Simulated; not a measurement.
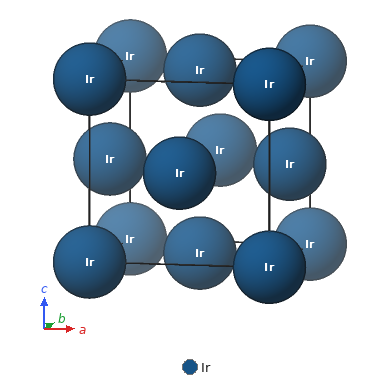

The image is a spheres-only drawing of a crystal, viewed slightly off an axis. One conventional unit cell is framed, with atoms on its boundary repeated.

Question: Give the number of atoms in the outlined cell.

Answer: 4 (iridium), counting shared atoms by their share.

Question: Which space group does it belong to?

Answer: Fm-3m (No. 225), with Ir on 4a.

Question: What is the name of this structure type?

Answer: Face-centred cubic (Cu type).

The cell started as the standard structure of this element. Earlier steps of the study may have refined or changed the cell and positions. It went into a calculation with the program.

At this level of theory the cell isn't at rest (stretched, at -9 GPa), so its distances can differ from those at equilibrium, the more so the softer the solid.

Run time: a run of the r2SCAN single point behind this took 3.1 s (wall time) on 2 threads (processor not recorded). The program was a development build.
